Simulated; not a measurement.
**CH3NO: energy of protonation at one site**

Aim: the energy of protonation at one site, for CH3NO, run from a script. SMILES: NC=O.

Program: the Python package of the program. Level of theory: r2SCAN/6-31G*. These are calculated values, not measurements.

## 1. The system

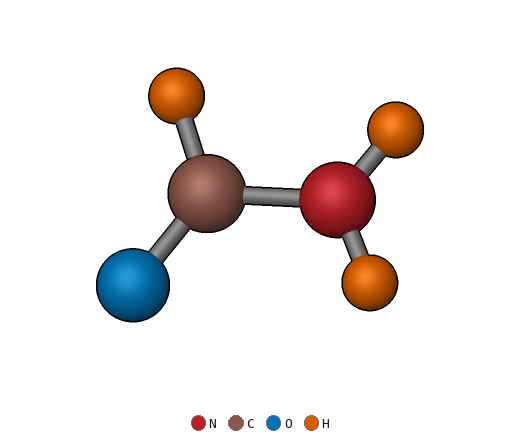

The structure that the script starts from, seen from a chosen angle (nitrogen red, carbon brown, oxygen blue, hydrogen orange).

The script holds or builds the structure itself.

## 2. The script

Contents of pa_ch3no.py:

```python
'''Proton affinity of CH3NO at one site.'''

import dft as az
from ase import Atoms
import numpy as np

atoms = Atoms(['N', 'C', 'O', 'H', 'H', 'H'], positions=[
    [0.1745, -0.6408, -0.3297],
    [-0.1241, 0.5618, 0.3199],
    [-1.2652, 0.8977, 0.686],
    [-0.5796, -1.2023, -0.5312],
    [1.0517, -0.8687, -0.6688],
    [0.7849, 1.1882, 0.4777],
])
mol = az.Crystal.molecule_from_ase(atoms)

model = mol.calculation()
model = model.basis(gaussian='6-31G*')
model = model.functional('r2scan')
symbols = [site.symbol for site in mol.cartesian_sites]
start = np.array([site.position_ang for site in mol.cartesian_sites], dtype=float)
summary = model.relax(force_tolerance=0.01, max_steps=100).run(threads=1, pin='off').report
end = np.array(summary['positions_ang'])

# start the new hydrogen opposite the existing bonds
away = sum((end[0] - end[j]) / np.linalg.norm(end[0] - end[j]) for j in [1, 3, 4]) + np.array([0.15, 0.1, -0.2])
proton = end[0] + 1.0 * away / np.linalg.norm(away)
acid = az.Crystal.molecule()
for symbol, place in zip(symbols, end):
    acid = acid.atom(symbol, place.tolist())
acid = acid.atom('H', proton.tolist())
protonated = (
    acid.calculation()
    .basis(gaussian='6-31G*')
    .functional('r2scan')
    .charge(1)
    .relax(force_tolerance=0.01, max_steps=80)
)
after = protonated.run(threads=1, pin='off').report
xyz = np.array(after['positions_ang'])
reach = np.linalg.norm(xyz[:-1] - xyz[-1], axis=1)
print(f'base {summary["free_energy_ev"]:.5f} eV, protonated {after["free_energy_ev"]:.5f} eV')
print(f'the proton ends {reach.min():.3f} A from {symbols[reach.argmin()]}{reach.argmin()}')
print(f'electronic proton affinity {96.485332 * (summary["free_energy_ev"] - after["free_energy_ev"]):.1f} kJ/mol')
```

## 3. The input behind the calls

The package turns the script's settings into the engine's input (first run):

```yaml
crystal:
  periodic: [false, false, false]
  atoms:
    - { symbol: "N", position_ang: [0.1745, -0.6408, -0.3297] }
    - { symbol: C, position_ang: [-0.1241, 0.5618, 0.3199] }
    - { symbol: O, position_ang: [-1.2652, 0.8977, 0.686] }
    - { symbol: H, position_ang: [-0.5796, -1.2023, -0.5312] }
    - { symbol: H, position_ang: [1.0517, -0.8687, -0.6688] }
    - { symbol: H, position_ang: [0.7849, 1.1882, 0.4777] }
basis:
  gaussian:
    orbitals: "6-31G*"
hamiltonian:
  xc: r2scan
relax:
  f_tol: 0.01
  max_steps: 100
```

## 4. Running it

Run with:

```
$ python pa_ch3no.py
```

Output:

```text
base -4620.35159 eV, protonated -4628.57435 eV
the proton ends 1.031 A from N0
electronic proton affinity 793.4 kJ/mol
```

Wall time 34 s (1 thread of Arm Neoverse V2, shared host); peak memory 0.21 GiB.

## 5. What changed from run to run

The engine's inputs for the other runs:

Run 2, against run 1:

```diff
@@ -4,6 +4,7 @@
-    - { symbol: "N", position_ang: [0.1745, -0.6408, -0.3297] }
-    - { symbol: C, position_ang: [-0.1241, 0.5618, 0.3199] }
-    - { symbol: O, position_ang: [-1.2652, 0.8977, 0.686] }
-    - { symbol: H, position_ang: [-0.5796, -1.2023, -0.5312] }
-    - { symbol: H, position_ang: [1.0517, -0.8687, -0.6688] }
-    - { symbol: H, position_ang: [0.7849, 1.1882, 0.4777] }
+    - { symbol: "N", position_ang: [0.14706539699672522, -0.60433068991019, -0.34018547331584587] }
+    - { symbol: C, position_ang: [-0.12859414433479546, 0.557244148508299, 0.31376045473910447] }
+    - { symbol: O, position_ang: [-1.2349505957668767, 0.8971297679792748, 0.6916511287269065] }
+    - { symbol: H, position_ang: [-0.6089306649601949, -1.2458679813196456, -0.5408174122133054] }
+    - { symbol: H, position_ang: [1.082328136728739, -0.8394483554735289, -0.6381396449257866] }
+    - { symbol: H, position_ang: [0.7852818713364028, 1.1711731102157907, 0.4676309469889272] }
+    - { symbol: H, position_ang: [0.767790859848092, -0.19663451690757583, -1.0098747522258331] }
@@ -14,0 +16 @@
+total_charge: 1.0
@@ -17 +19 @@
-  max_steps: 100
+  max_steps: 80
```

## 6. What the script built

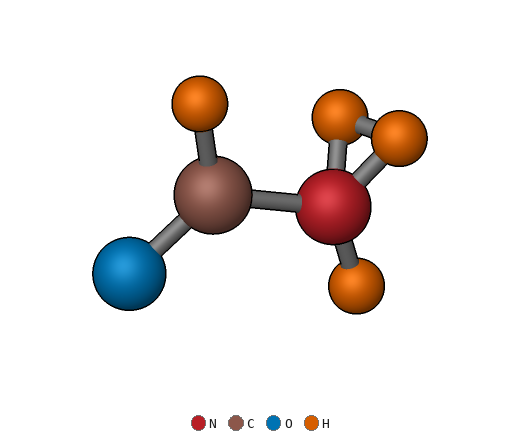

The system of run 2 as the script built it (7 atoms; nitrogen red, carbon brown, oxygen blue, hydrogen orange).

Lines on the test bed's own set-up are left out of the output.

## 7. What each run gave

From the records of these 2 runs:

```
run            system  relax.max_steps  energy (eV)  SCF cycles in all  CPU time (s)
  1             CH3NO              100   -4620.3516                 87            15
  2  CH4NO, charge +1               80   -4628.5743                102            18
```

Totals carry meaning only in balanced differences at one level of theory.

## 8. How the relaxation of run 1 went

Step by step:

```
step  energy from step 1 (eV)  largest force component (eV/Å)
   1                   0.0000                          3.3673
   2                  -0.1659                          0.9103
   3                  -0.1636                          0.6416
   4                  -0.1782                          0.1372
   5                  -0.1787                          0.1081
   6                  -0.1787                          0.0667
   7                  -0.1790                          0.0206
   8                  -0.1790                          0.0011
```

Step 1 is the start. Steps 3, 6 were tried and not accepted.

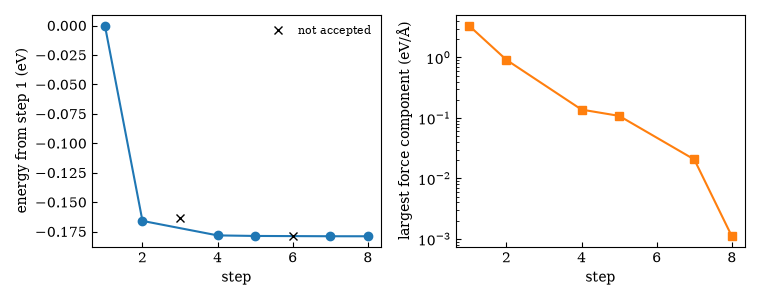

Energy and largest force along the relaxation.

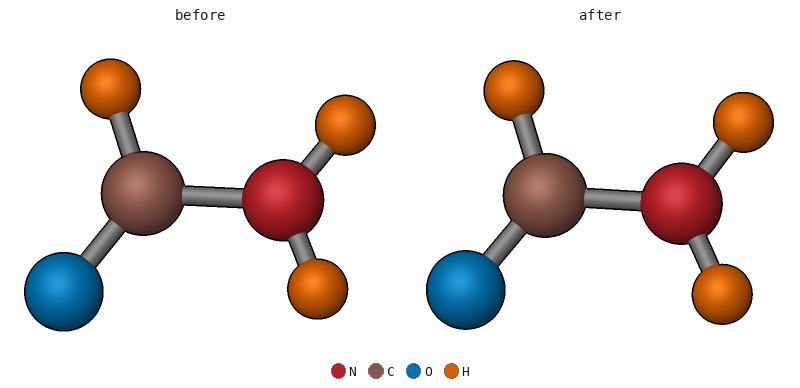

Before and after, at one scale.

Before: Bond lengths: N1–C2 1.399 Å, C2–O3 1.245 Å, N1–H4 0.962 Å, N1–H5 0.968 Å, C2–H6 1.115 Å. Angles: N1–C2–O3 124.4°, N1–C2–H6 112.0°, O3–C2–H6 123.7°, C2–N1–H4 115.6°, C2–N1–H5 124.0°, H4–N1–H5 120.0°.

After: Bond lengths: N1–C2 1.361 Å, C2–O3 1.218 Å, N1–H4 1.012 Å, N1–H5 1.009 Å, C2–H6 1.112 Å. Angles: N1–C2–O3 124.8°, N1–C2–H6 111.8°, O3–C2–H6 123.4°, C2–N1–H4 119.0°, C2–N1–H5 121.9°, H4–N1–H5 119.1°.

## 9. Path of the relaxation of run 2

The steps of the relaxation:

```csv
step,energy from step 1 (eV),largest force component (eV/Å)
1,0.0000,6.3204
2,-2.0929,3.6010
3,-3.5117,4.4621
4,-4.1903,1.5845
5,-4.2547,1.0914
6,-4.2848,0.1231
7,-4.2870,0.0585
8,-4.2873,0.0133
9,-4.2874,0.0031
```

Step 1 is the start.

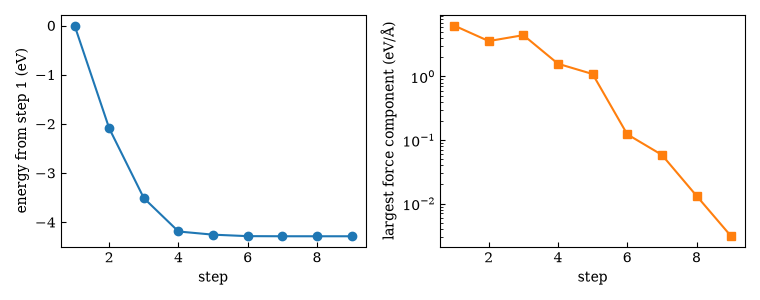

Energy and largest force along the relaxation.

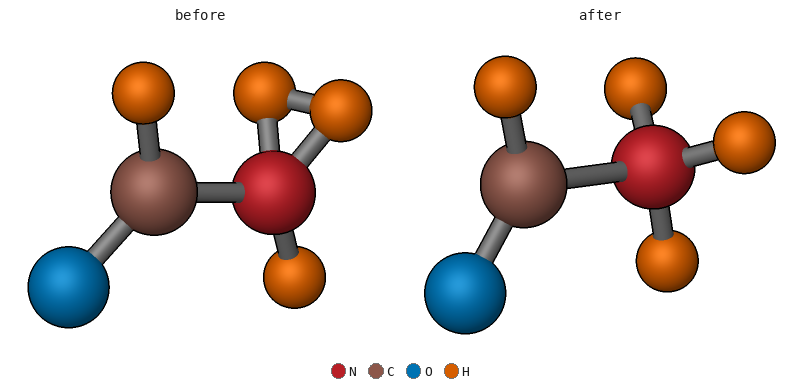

The structure before (left) and after (right) the relaxation, drawn at the same scale.

Before: Bond lengths: N1–C2 1.361 Å, C2–O3 1.218 Å, N1–H4 1.012 Å, N1–H5 1.009 Å, C2–H6 1.112 Å, N1–H7 1.000 Å. Angles: N1–C2–O3 124.8°, N1–C2–H6 111.8°, O3–C2–H6 123.4°, C2–N1–H4 119.0°, C2–N1–H5 121.9°, C2–N1–H7 95.7°, H4–N1–H5 119.1°, H4–N1–H7 126.1°, H5–N1–H7 47.3°.

After: Bond lengths: N1–C2 1.586 Å, C2–O3 1.174 Å, N1–H4 1.031 Å, N1–H5 1.031 Å, C2–H6 1.098 Å, N1–H7 1.031 Å. Angles: N1–C2–O3 117.9°, N1–C2–H6 110.9°, O3–C2–H6 131.2°, C2–N1–H4 108.2°, C2–N1–H5 111.7°, C2–N1–H7 111.6°, H4–N1–H5 108.8°, H4–N1–H7 108.7°, H5–N1–H7 107.7°.

## 10. Results

| quantity | value |
| --- | --- |
| electronic proton affinity | 793.4 kJ/mol |
| runs compared | 2 |
| moves of the relaxation of run 1 | 5 |
| energy gained in run 1 | 0.179 eV |
| last largest force component of run 1 | 0.0011 eV/Å |
| moves of the relaxation of run 2 | 8 |
| energy gained in run 2 | 4.287 eV |
| last largest force component of run 2 | 0.0031 eV/Å |

**Reading.** Run 1: After 5 moves the largest shift is 0.053 Å. Run 2: The relaxation took 8 moves; the largest shift is 0.558 Å, of atom 5 (H). The proton is put on one chosen atom, which needn't be the most basic site, so the molecule's proton affinity can be higher; the ends are stationary points, not checked by frequencies, and zero-point and thermal terms count only where printed.
